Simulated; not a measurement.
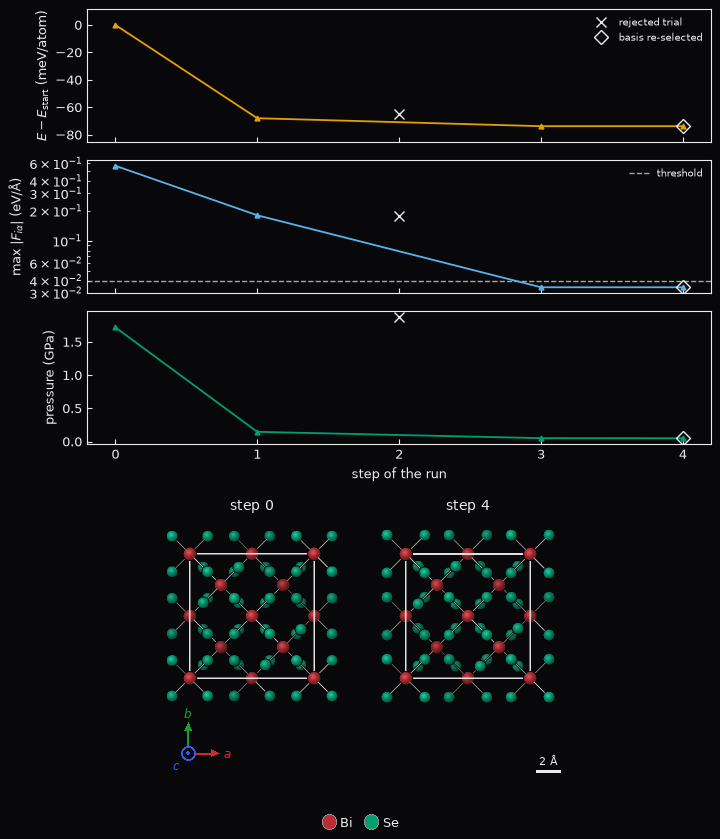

First and last geometry of a relaxation of solid BiSe4 (a generated structure, set up in Fd-3m) (coarse preliminary run), with the history of the run. The picture is a ball-and-stick view of the conventional cell (4 times the calculation's cell), seen along the c axis. Lengths and directions refer to the drawn axes.

The calculation used an electronic-structure code, DFT PBE, scalar-relativistic, plane waves, PAW. Settings: plane-wave cutoff 420 eV; k-point mesh 4 × 4 × 4; occupations gaussian; smearing width 0.1 eV; no spin polarisation; cell and atoms relaxed; force threshold 0.04 eV/Å; at most 70 steps.

### Read the history and describe the run.

It converged. The largest moves relative to the cell, 0.17 Å, are those of Se atoms. Bi stays in place. The drawn cell changes as follows: a = b = c 10.461 → 10.450 Å (−0.1 %); the volume changes by −0.3 %. Among the contacts that change: Bi–Se 2.590 → 2.755 Å. The space group stays Fd-3m (No. 227). Over 2 accepted moves (4 points after the start) the energy falls by 73.7 meV per atom. Largest force component: 0.57 eV/Å at the start, 0.034 eV/Å at the end. Pressure: 1.72 GPa at the start and 0.05 GPa at the end. The line search rejected the trial step at point 2 of the run, counted from 0. The SCF was repeated once at an unchanged geometry on a basis and grid sized afresh for the cell, which shifted the energy by less than 0.05 meV per atom at most. The run took 2.2 min on 1 thread of Intel(R) Xeon(R) Processor @ 2.50GHz (Skylake/Cascade Lake) (shared host), peak memory 0.65 GiB.

```json
{"step": "0", "E − E(0), meV/atom": "0.00", "largest force component, eV/Å": "0.5681", "pressure, GPa": "1.72", "volume, Å³/atom": "28.616", "note": ""}
{"step": "1", "E − E(0), meV/atom": "-67.95", "largest force component, eV/Å": "0.1809", "pressure, GPa": "0.15", "volume, Å³/atom": "28.500", "note": ""}
{"step": "2", "E − E(0), meV/atom": "-65.02", "largest force component, eV/Å": "0.1774", "pressure, GPa": "1.88", "volume, Å³/atom": "27.568", "note": "rejected"}
{"step": "3", "E − E(0), meV/atom": "-73.76", "largest force component, eV/Å": "0.0342", "pressure, GPa": "0.05", "volume, Å³/atom": "28.530", "note": ""}
{"step": "4", "E − E(0), meV/atom": "-73.75", "largest force component, eV/Å": "0.0342", "pressure, GPa": "0.05", "volume, Å³/atom": "28.530", "note": "same geometry, new basis"}
```

Limits of the set-up: without a dispersion correction the spacing of layers or molecules that only dispersion holds together is unreliable.
